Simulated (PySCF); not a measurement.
## Run report: C4H10Cl2SSi, single-point calculation

- system: C4H10Cl2SSi
- method: PBE0/def2-SVPD single-point energy, IEF-PCM chloroform (PySCF 2.14.0)

The geometry comes from this level: PBE0-D3(BJ)/def2-SVP.

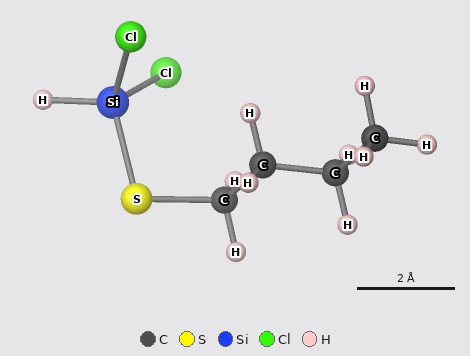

**Figure 1.** The structure (ball-and-stick view, seen at a tilt). Bond lengths as drawn: Cl–Si 2.06 to 2.07 Å, C–C 1.52 Å, C–H 1.10 Å, C–S 1.83 Å, H–Si 1.48 Å and S–Si 2.11 Å.

### Input
```
{"job": {"xc": "PBE0", "basis": "def2-SVPD", "solvent": "chloroform", "kind": "sp"}, "charge": 0, "multiplicity": 1}
C     -2.685983     0.406714     0.364503
C     -1.560994    -0.606729     0.229324
C     -0.372365    -0.073754    -0.561720
C      0.733977    -1.103237    -0.692555
S      2.139918    -0.591748    -1.754075
Si     3.121644     0.834455    -0.542975
Cl     3.142716     0.203830     1.422438
Cl     2.242832     2.704036    -0.553702
H     -2.341926     1.318852     0.877623
H     -3.070881     0.709244    -0.622573
H     -3.530153    -0.001840     0.940222
H     -1.218637    -0.919520     1.231786
H     -1.941690    -1.522221    -0.257570
H      0.020555     0.833209    -0.071680
H     -0.696794     0.242552    -1.567891
H      0.365901    -2.019561    -1.179734
H      1.135534    -1.394634     0.289990
H      4.507588     0.986670    -1.041037
```

The first line tells a small driver script what to run in PySCF; the rest is the geometry in Å.

Hardware: 1 CPU thread, shared host.

Run as:
```bash
OMP_NUM_THREADS=1 python <driver script> task.json out
```

### Output
```
coarse grid: 17040 points
cycle   1  E = -1765.0906567498  dE =  5.554e-01  |g| = 4.239e-01  |ddm| = 5.689e+00
cycle   2  E = -1765.0766942481  dE =  1.396e-02  |g| = 4.848e-01  |ddm| = 1.662e+00
cycle   3  E = -1765.1435007764  dE = -6.681e-02  |g| = 4.067e-02  |ddm| = 8.784e-01
cycle   4  E = -1765.1439322985  dE = -4.315e-04  |g| = 1.721e-02  |ddm| = 1.233e-01
cycle   5  E = -1765.1440171764  dE = -8.488e-05  |g| = 4.456e-03  |ddm| = 4.026e-02
cycle   6  E = -1765.1440220383  dE = -4.862e-06  |g| = 1.012e-03  |ddm| = 8.722e-03
final grid: 145720 points
cycle   7  E = -1765.3287281106  dE = -3.987e-05  |g| = 8.433e-03  |ddm| = 1.253e-01
cycle   8  E = -1765.3287191001  dE =  9.010e-06  |g| = 1.016e-02  |ddm| = 2.880e-02
cycle   9  E = -1765.3287474120  dE = -2.831e-05  |g| = 4.971e-04  |ddm| = 1.545e-02
cycle  10  E = -1765.3287474732  dE = -6.125e-08  |g| = 2.091e-04  |ddm| = 1.422e-03
cycle  11  E = -1765.3287474844  dE = -1.123e-08  |g| = 3.963e-05  |ddm| = 4.102e-04
cycle  12  E = -1765.3287474848  dE = -3.852e-10  |g| = 1.284e-05  |ddm| = 1.062e-04
```

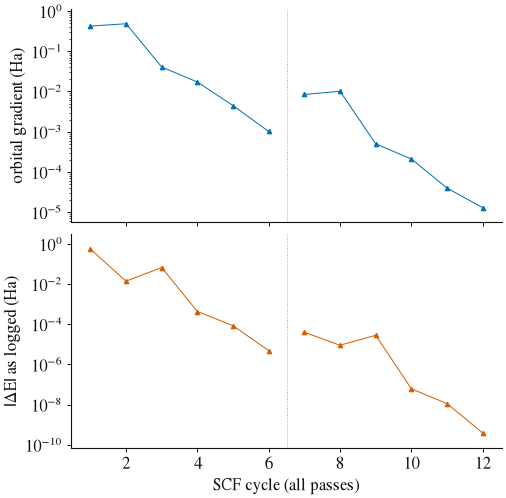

**Figure 2.** Convergence of the self-consistent field: orbital gradient and size of the energy change against the SCF cycle. The dotted line marks the change from a coarse to the final integration grid. The first 6 cycles use a coarse grid, the final grid takes over at cycle 7, and the field converges after 12 cycles in all.

```
converged SCF energy = -1765.3287474848
```

### Summary

- outcome: converged
- total energy: −1765.328747 hartree
- HOMO: −7.48 eV
- LUMO: −0.67 eV
- dipole moment: 2.07 D
- wall time: 24 s
- peak memory: 1.1 GiB

Hardware used: one thread of Arm Neoverse V1. The machine was shared with other jobs.
